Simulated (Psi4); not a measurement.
BClO: property calculation

BClO (boron chloride oxide), SMILES O=BCl, computed with HF/def2-SVP, RHF (Psi4 1.11).

The geometry comes from this level: GFN2-xTB.

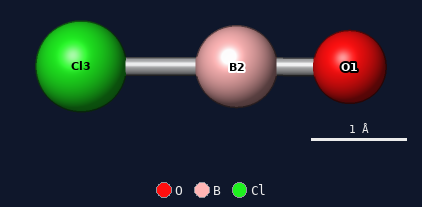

*The structure (ball-and-stick view, seen on its broad side; atoms are numbered from 1 in the order of the input).*

Bond lengths as drawn: B–Cl 1.64 Å and B–O 1.19 Å.

### The input (input.dat)
```
memory 1600 mb

molecule {
  0 1
  O      1.019560     0.606200     0.626990
  B      0.113080     0.066620     0.069470
  Cl    -1.132640    -0.672810    -0.696460
  symmetry c1
}

set reference rhf
set puream true
set scf_type pk
set d_convergence 1e-05
set e_convergence 1e-05

e, wfn = energy('hf/def2-SVP', return_wfn=True)
oeprop(wfn, 'DIPOLE', 'QUADRUPOLE', 'MULLIKEN_CHARGES', 'LOWDIN_CHARGES', title='HF')
```

Run on 1 thread of Intel Xeon (Sapphire Rapids), 64 GiB of memory available, shared host.

Run as:
```bash
psi4 input.dat output.dat -n 1
```

### The program's output
```
Psi4 1.11 release

   => Loading Basis Set <=

    Name: DEF2-SVP
    Role: ORBITAL
    Keyword: BASIS

         ---------------------------------------------------------
                                   SCF
                              RHF Reference
                        1 Threads,   1525 MiB Core
         ---------------------------------------------------------

  ==> Geometry <==

    Molecular point group: c1
    Full point group: Cs

    Geometry (in Angstrom), charge = 0, multiplicity = 1:

       Center              X                  Y                   Z               Mass
    ------------   -----------------  -----------------  -----------------  -----------------
         O            1.612643100600     0.821565702076     0.000000000000    15.994914619570
         B            0.549785929334     0.279333509479     0.000000000000    11.009305360000
         CL          -0.910720468132    -0.463731003979    -0.000000000000    34.968852682000

  Running in c1 symmetry.

  Rotational constants: A = 3378878.71760  B =      0.18106  C =      0.18106 [cm^-1]
  Rotational constants: A = 101296235603.32954  B =   5428.17112  C =   5428.17083 [MHz]
  Nuclear repulsion =   70.603102143163071

  Charge       = 0
  Multiplicity = 1
  Electrons    = 30
  Nalpha       = 15
  Nbeta        = 15

  ==> Algorithm <==

  SCF Algorithm Type is PK.
  DIIS enabled.
  MOM disabled.
  Fractional occupation disabled.
  Guess Type is SAD.
  Energy threshold   = 1.00e-05
  Density threshold  = 1.00e-05
  Integral threshold = 1.00e-12

  ==> Primary Basis <==

  Basis Set: DEF2-SVP
    Blend: DEF2-SVP
    Number of shells: 20
    Number of basis functions: 46
    Number of Cartesian functions: 49
    Spherical Harmonics?: true
    Max angular momentum: 2

  ==> Integral Setup <==

  Using in-core PK algorithm.
   Calculation information:
      Number of atoms:                   3
      Number of AO shells:              20
      Number of primitives:             42
      Number of atomic orbitals:        49
      Number of basis functions:        46

      Integral cutoff                 1.00e-12
      Number of threads:                 1

  Performing in-core PK
  Using 1169642 doubles for integral storage.
  We computed 20863 shell quartets total.
  Whereas there are 22155 unique shell quartets.

  ==> DiskJK: Disk-Based J/K Matrices <==

    J tasked:                  Yes
    K tasked:                  Yes
    wK tasked:                  No
    Memory [MiB]:             1144
    Schwarz Cutoff:          1E-12

  Minimum eigenvalue in the overlap matrix is 1.6487179115E-02.
  Reciprocal condition number of the overlap matrix is 4.7239586037E-03.
    Using symmetric orthogonalization.

  ==> Pre-Iterations <==

  SCF Guess: Superposition of Atomic Densities via on-the-fly atomic UHF (no occupation information).

   -------------------------
    Irrep   Nso     Nmo
   -------------------------
     A         46      46
   -------------------------
    Total      46      46
   -------------------------

  ==> Iterations <==

                        Total Energy        Delta E     RMS |[F,P]|

   @RHF iter SAD:  -558.22620208016451   -5.58226e+02   0.00000e+00
   @RHF iter   1:  -558.77865945072631   -5.52457e-01   1.16696e-02 DIIS/ADIIS
   @RHF iter   2:  -558.81243028310462   -3.37708e-02   1.06975e-02 DIIS/ADIIS
   @RHF iter   3:  -558.90325517127837   -9.08249e-02   4.73162e-04 DIIS/ADIIS
   @RHF iter   4:  -558.90382136948733   -5.66198e-04   1.45494e-04 DIIS/ADIIS
   @RHF iter   5:  -558.90387627612188   -5.49066e-05   4.24279e-05 DIIS
   @RHF iter   6:  -558.90388135821138   -5.08209e-06   9.99476e-06 DIIS
  Energy and wave function converged.

  ==> Post-Iterations <==

    Orbital Energies [Eh]
    ---------------------

    Doubly Occupied:

       1A   -104.862077     2A    -20.551343     3A    -10.627559
       4A     -8.102512     5A     -8.099281     6A     -8.099281
       7A     -7.696464     8A     -1.314531     9A     -1.187937
      10A     -0.680435    11A     -0.623427    12A     -0.574580
      13A     -0.574580    14A     -0.495793    15A     -0.495793

    Virtual:

      16A      0.148829    17A      0.178816    18A      0.178817
      19A      0.312440    20A      0.380637    21A      0.437963
      22A      0.437963    23A      0.801394    24A      0.822754
      25A      0.901145    26A      0.901145    27A      0.938609
      28A      0.938609    29A      1.131082    30A      1.131083
      31A      1.137428    32A      1.246158    33A      1.246158
      34A      1.295829    35A      1.344251    36A      1.344252
      37A      1.571263    38A      1.681618    39A      1.681624
      40A      1.693852    41A      2.649230    42A      3.042959
      43A      3.042959    44A      3.515003    45A      3.515003
      46A      3.982231

    Final Occupation by Irrep:
              A
    DOCC [    15 ]
    NA   [    15 ]
    NB   [    15 ]

  @RHF Final Energy:  -558.90388135821138

   => Energetics <=

    Nuclear Repulsion Energy =             70.6031021431630705
    One-Electron Energy =                -911.0439097987655259
    Two-Electron Energy =                 281.5369262973911759
    Total Energy =                       -558.9038813582112653

Computation Completed

Properties will be evaluated at   0.000000,   0.000000,   0.000000 [a0]

Properties computed using the SCF density matrix

 Multipole Moments:

 ------------------------------------------------------------------------------------
     Multipole            Electronic (a.u.)      Nuclear  (a.u.)        Total (a.u.)
 ------------------------------------------------------------------------------------

 L = 1.  Multiply by 2.5417464519 to convert [e a0] to [Debye]
 Dipole X            :         -1.3609720            0.3171461           -1.0438259
 Dipole Y            :         -0.6948805            0.1620744           -0.5328060
 Dipole Z            :         -0.0000000            0.0000000           -0.0000000
 Magnitude           :                                                    1.1719449

 ------------------------------------------------------------------------------------

	total time  =          1 seconds =       0.02 minutes

Properties will be evaluated at   0.000000,   0.000000,   0.000000 [a0]

Properties computed using the HF density matrix

 Multipole Moments:

 ------------------------------------------------------------------------------------
     Multipole            Electronic (a.u.)      Nuclear  (a.u.)        Total (a.u.)
 ------------------------------------------------------------------------------------

 L = 1.  Multiply by 2.5417464519 to convert [e a0] to [Debye]
 Dipole X            :         -1.3609720            0.3171461           -1.0438259
 Dipole Y            :         -0.6948805            0.1620744           -0.5328060
 Dipole Z            :         -0.0000000            0.0000000           -0.0000000
 Magnitude           :                                                    1.1719449

 L = 2.  Multiply by 1.3450342976 to convert [e a0^2] to [Debye ang]
 Quadrupole XX       :       -150.5310307          130.0448435          -20.4861872
 Quadrupole XY       :        -68.3523931           66.2311275           -2.1212655
 Quadrupole XZ       :         -0.0000000            0.0000000            0.0000000
 Quadrupole YY       :        -51.1380993           33.7311614          -17.4069379
 Quadrupole YZ       :         -0.0000000            0.0000000            0.0000000
 Quadrupole ZZ       :        -16.3254566            0.0000000          -16.3254566
 Traceless XX        :        -77.8661685           75.4528419           -2.4133266
 Traceless YY        :         21.5267629          -20.8608402            0.6659227
 Traceless ZZ        :         56.3394056          -54.5920017            1.7474039

 ------------------------------------------------------------------------------------
  Mulliken Charges: (a.u.)
   Center  Symbol    Alpha    Beta     Spin     Total
       1     O     4.10740  4.10740  0.00000 -0.21479
       2     B     2.37608  2.37608  0.00000  0.24784
       3    CL     8.51652  8.51652  0.00000 -0.03305

   Total alpha = 15.00000, Total beta = 15.00000, Total charge =  0.00000

  Lowdin Charges: (a.u.)
   Center  Symbol    Alpha    Beta     Spin     Total
       1     O     4.05627  4.05627  0.00000 -0.11253
       2     B     2.59687  2.59687  0.00000 -0.19374
       3    CL     8.34687  8.34687  0.00000  0.30627

  Total alpha = 15.00000, Total beta = 15.00000, Total charge =  0.00000

    Psi4 run time: 0:00:00.97
```

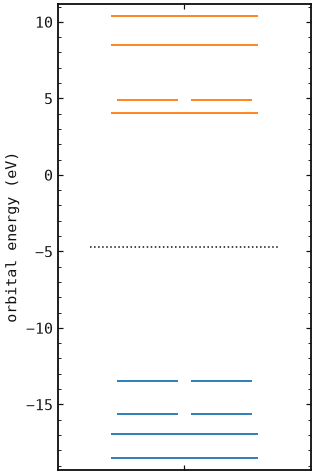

*Orbital energies near the frontier; the dotted line parts filled from empty levels, and levels within 0.02 eV of each other stand side by side.*

Highest filled −13.49 eV, lowest empty 4.05 eV, 17.54 eV apart.

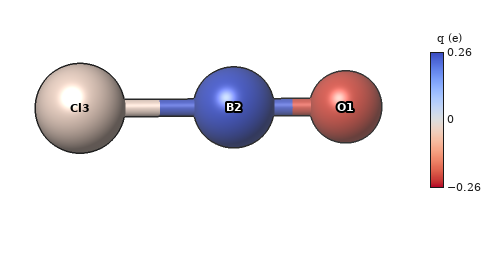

*Mulliken charges, as the colour of each atom (ball-and-stick view, seen on its broad side; atoms are numbered from 1 in the order of the input).*

By element: O −0.21, B +0.25 and Cl −0.03 e.

### Results in brief

```json
{"quantity": "outcome", "value": "converged"}
{"quantity": "total energy", "value": "−558.903881 hartree"}
{"quantity": "basis functions", "value": "46"}
{"quantity": "HOMO", "value": "−13.49 eV"}
{"quantity": "LUMO", "value": "4.05 eV"}
{"quantity": "dipole moment", "value": "2.98 D"}
{"quantity": "wall time", "value": "2.1 s"}
{"quantity": "peak memory", "value": "0.19 GiB"}
```
